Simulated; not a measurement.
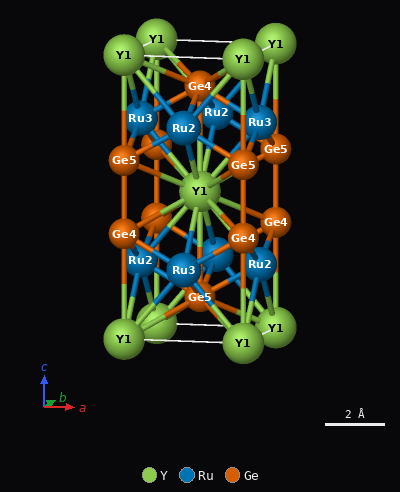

Fig. 1: The structure (ball-and-stick view of the cell 2 times as large as that of the calculation, set on its symmetry axes, seen slightly off an axis; atoms are numbered from 1 in the order of the input).

Single-point calculation of YGe2Ru2

YGe2Ru2 (I4/mmm, 5 atoms in the cell), computed with DFT PBE, scalar-relativistic, plane waves, PAW, no spin polarisation.

It belongs to a series of runs on one base structure; here: states of the whole zone by energy, transport at constant relaxation time. Figures and captions count atoms from 1; the log counts them from 0 in places.

## Input file
```yaml
crystal:
  lattice:
    - [-2.1149845685, 2.1149845685, 4.9069620469]
    - [2.1149845685, -2.1149845685, 4.9069620469]
    - [2.1149845685, 2.1149845685, -4.9069620469]
  atoms:
    - { symbol: "Y", position: [0.0, 0.0, 0.0] }
    - { symbol: Ru, position: [0.75, 0.25, 0.5] }
    - { symbol: Ru, position: [0.25, 0.75, 0.5] }
    - { symbol: Ge, position: [0.3708138928, 0.3708138928, 0.0] }
    - { symbol: Ge, position: [0.6291861072, 0.6291861072, 0.0] }
basis:
  ecutwfc: 420
  ecutrho_ratio: 4
kpoints:
  mp_grid: { grid: [10, 10, 10] }
hamiltonian:
  xc: pbe
scf:
  occupations: { method: gaussian, width: 0.05 }
output:
  forces: true
  stress: true
  eigenvalues: true
  states_by_energy: { minimum_broadening: 0.05 }
```

Hardware: 8 threads of Intel Xeon @ 2.50GHz (Skylake/Cascade Lake), 189 GiB of memory available, shared host.

Launch command:
```bash
dft run input.yaml --threads 8 --pin off --max-ram 15360MiB --backend cpu --events-out ev --progress --plain --runs-dir out
```

## The program's output
```
Engine: dft, x86_64-unknown-linux-gnu
Pseudopotentials: kind: paw
Pseudopotential: Y, paw, valence charge 11, recommended cutoff 420 eV (normal), Y.paw
Pseudopotential: Ru, paw, valence charge 16, recommended cutoff 420 eV (normal), Ru.paw
Pseudopotential: Ge, paw, valence charge 14, recommended cutoff 420 eV (normal), Ge.paw
Functional definition: PBE
  parameter kappa = 0.804
  parameter beta = 0.06672455060314922
  exchange = pbe_x(kappa = kappa, mu = beta*pi^2/3)
  correlation = pbe_c(beta = beta)
Crystal: 5 atoms, lattice volume = 87.799 Å³
Basis set: ecut = 420 eV, 1685 PW (Γ), exchange–correlation on 80×80×80 points (8 copies of the dense FFT grid, shifted against one another)
Bands: 43, of which v1, the nominal top of the filled ones, is band 36 counted from 1 (35 counted from 0)
Symmetry: 16 space group operations
Space group: I4/mmm (ITA 139), of the structure as read, at distance tolerance 4.4e-5 Å
k-points: 102 of 1000
Non-local potential: Y, projectors of the file, l = 0: 3, l = 1: 2, l = 2: 2, l = 3: 1
Non-local potential: Ru, projectors of the file, l = 0: 3, l = 1: 2, l = 2: 2, l = 3: 1
Non-local potential: Ge, projectors of the file, l = 0: 2, l = 1: 2, l = 2: 3, l = 3: 1
PAW form: soft (Blöchl's): semilocal exchange-correlation on the pseudo side does not see the compensation charge
PAW one-centre angular grid: Y, 590 points (default); XC on 64 Gauss nodes
PAW one-centre angular grid: Ru, 590 points (default); XC on 64 Gauss nodes
PAW one-centre angular grid: Ge, 590 points (default); XC on 64 Gauss nodes
Initial density: superposition of atomic densities (neutral atoms: chi_scale 0, normalization atom), corrected by the library's trained network
Initial wavefunctions: pseudopotential atomic-orbital guess
Functional: x = pbe(κ = 0.804, μ = 0.2195149727645171), c = pbe(β = 0.06672455060314922)
SCF iter   1: F=—  HF=-24199.172464 eV  |F-HF|=—  |Δ(HF+E_count)|=         —  Δρ=3.62e-3  dr2=6.98e-3  ethr=1.77e-3  ⟨swp⟩=6.1  Hψ=15020  notcnv=0  defer=14
preconditioner: auto → Kerker (q_TF=auto, 2.633 Å⁻¹)  [metal: Δε(μ)=0.012 eV  Ē_g=16.134 eV  σ=0.050 eV  W_gap=0.13  n_scr=32 (ndim 8)  ℏωp=28.9 eV  f_vac=0.000  D(μ)=2.80/eV (n_scr^D=14)]
SCF iter   2: F=—  HF=-24199.173135 eV  |F-HF|=—  |Δ(HF+E_count)|=   6.72e-4  Δρ=1.82e-3  dr2=2.42e-3  ethr=9.83e-6  ⟨swp⟩=2.0  Hψ=6435  notcnv=0  defer=17
SCF iter   3: F=—  HF=-24199.172747 eV  |F-HF|=—  |Δ(HF+E_count)|=   3.88e-4  Δρ=3.74e-4  dr2=1.78e-4  ethr=3.41e-6  ⟨swp⟩=2.3  Hψ=6453  notcnv=0  defer=17
SCF iter   4: F=—  HF=-24199.172727 eV  |F-HF|=—  |Δ(HF+E_count)|=   2.07e-5  Δρ=1.49e-4  dr2=2.59e-5  ethr=2.51e-7  ⟨swp⟩=2.0  Hψ=6719  notcnv=0  defer=17
SCF iter   5: F=—  HF=-24199.172711 eV  |F-HF|=—  |Δ(HF+E_count)|=   1.55e-5  Δρ=6.98e-5  dr2=4.28e-6  ethr=3.65e-8  ⟨swp⟩=2.0  Hψ=6786  notcnv=0  defer=17
SCF iter   6: F=—  HF=-24199.172710 eV  |F-HF|=—  |Δ(HF+E_count)|=   8.19e-7  Δρ=2.75e-5  dr2=5.78e-7  ethr=6.03e-9  ⟨swp⟩=2.0  Hψ=6551  notcnv=0  defer=17
SCF iter   7: F=-24199.172710 eV  HF=-24199.172710 eV  |F-HF|=1.28e-9  |Δ(HF+E_count)|=   8.82e-8  Δρ=5.31e-6  dr2=2.33e-8  ethr=1.41e-10  ⟨swp⟩=7.4  Hψ=15684  notcnv=0
SCF 1 converged in 7 iterations: F = -24199.172710 eV  dr2 = 2.33e-8
  greatest PAW one-centre occupation: 0.998 electrons in one spin orbital (limit 2), on the Ge atom at site 4 (counted from 0), in its partial waves of l = 2
NSCF: frozen V_eff on 8 k-points
SCF converged after 7 iterations
Free energy (F): -24199.172710 eV
Harris-Foulkes:  -24199.172710 eV  (|F-HF|=1.28e-9)
Internal energy: -24199.169243 eV  (E = F + TS)
E sigma→0 (E₀):  -24199.170977 eV
Entropy (-TS):   -0.003467 eV (-0.693 meV/atom)
Fermi energy:    15.365583 eV
--- Per-component energies (eV) ---
  E_band       = -493.786020
  E_kinetic    = 1565.709275
  E_local      = -8580.108641  (includes V_loc(G=0)·N_el)
  E_nonlocal   = 1578.575828
  E_hartree    = 3440.920270
  E_xc         = -709.251403
  E_vxc        = -811.786371  (∫ρ·V_xc dr)
  E_paw        = -13790.221739  (= ΣΔE_a)
  E_vpaw       = -1128.011494  (= ΣTr[D̂ρ^β])
  E_aug_tail   = 0.000274  (compensation charges beyond the density's cutoff)
  E_ewald      = -7704.793107
  E_smearing   = -0.003467  (= −TS)
  E_closure    = -0.000000  (closes the sum)
  Σ components = -24199.172710   (vs F -24199.172710, Δ=0.00e0)
--- Forces (eV/Å), atoms counted from 1 ---
  atom   1  Y     -0.00000000     0.00000000     0.00000000
  atom   2  Ru     0.00000000     0.00000000     0.00000000
  atom   3  Ru     0.00000000    -0.00000000     0.00000000
  atom   4  Ge    -0.00000000    -0.00000000    -0.00129518
  atom   5  Ge    -0.00000000    -0.00000000     0.00129518
  max |Σ_I F_I| component: 5.20e-17 eV/Å
--- Stress (GPa, compression-positive) ---
        3.271409       0.000000      -0.000000
        0.000000       3.271409      -0.000000
        0.000000      -0.000000       3.245454
  P = ⅓ Tr σ = 3.2628 GPa (32.628 kbar)
--- Band table (eV; the first three rows and the last of 102) ---
  k-point 0: bands = ["-56.6305", "-56.5991", "-27.2937", "-26.8110", "-26.8110", "-26.6275", "-26.6275", "-26.6121", "-26.5692", "-8.7482", "-8.6835", "-8.6835", "-8.6159", "-8.6143", "-8.6083", "-8.6083", "-8.6011", "-8.5820", "-8.5670", "-7.3079", "-7.3079", "-7.1862", "4.3850", "7.4094", "9.8784", "11.5499", "11.5499", "12.0000", "13.1648", "13.7839", "13.7839", "14.6389", "14.8220", "14.9798", "14.9798", "15.3113", "15.4125", "16.6801", "18.1748", "18.6093", "18.6093", "19.0370", "19.5758"]
  k-point 1: bands = ["-56.6290", "-56.6006", "-27.2935", "-26.8135", "-26.7920", "-26.6474", "-26.6258", "-26.6098", "-26.5711", "-8.7484", "-8.6846", "-8.6838", "-8.6159", "-8.6146", "-8.6093", "-8.6086", "-8.6020", "-8.5825", "-8.5665", "-7.3144", "-7.3125", "-7.1859", "4.5292", "7.4528", "10.0386", "11.2465", "11.6435", "12.1723", "12.8961", "13.4153", "14.1548", "14.4747", "14.8524", "14.8825", "14.9393", "15.1815", "15.3212", "16.8226", "17.2326", "18.6263", "18.9107", "19.7263", "20.3434"]
  k-point 2: bands = ["-56.6250", "-56.6044", "-27.2933", "-26.8200", "-26.7420", "-26.6991", "-26.6212", "-26.6039", "-26.5760", "-8.7489", "-8.6874", "-8.6856", "-8.6162", "-8.6159", "-8.6117", "-8.6087", "-8.6030", "-8.5842", "-8.5655", "-7.3304", "-7.3248", "-7.1844", "4.9014", "7.5650", "10.2522", "10.9920", "11.8938", "12.4531", "12.4803", "12.6549", "14.3378", "14.5099", "14.6491", "14.6868", "14.7333", "14.8892", "15.3439", "16.6422", "17.0382", "18.7457", "19.4616", "19.5924", "20.1333"]
  k-point 101: bands = ["-56.6305", "-56.5991", "-27.3028", "-26.8111", "-26.8111", "-26.6275", "-26.6275", "-26.6021", "-26.5689", "-8.7476", "-8.6828", "-8.6828", "-8.6239", "-8.6091", "-8.6091", "-8.6065", "-8.5916", "-8.5915", "-8.5649", "-7.3060", "-7.3060", "-7.2056", "5.3414", "6.0064", "10.0989", "11.6233", "11.6233", "12.0558", "12.8155", "13.1481", "13.1481", "13.2042", "15.4092", "15.6633", "15.6633", "16.6568", "16.6798", "17.6651", "17.8506", "18.6167", "19.1136", "19.1136", "19.3021"]
```

## Key numbers

```tsv
quantity	value
outcome	converged
space group (tolerance 0.01 Å)	I4/mmm (139)
electrons treated	71
free energy	−24199.1727 eV
Fermi energy	15.366 eV
gap on the k-point mesh	none (metallic)
pressure	3.26 GPa
largest force (length of the vector)	0.001 eV/Å
wall time	15 min (CPU time 1.9 h)
peak memory	2.5 GiB
```
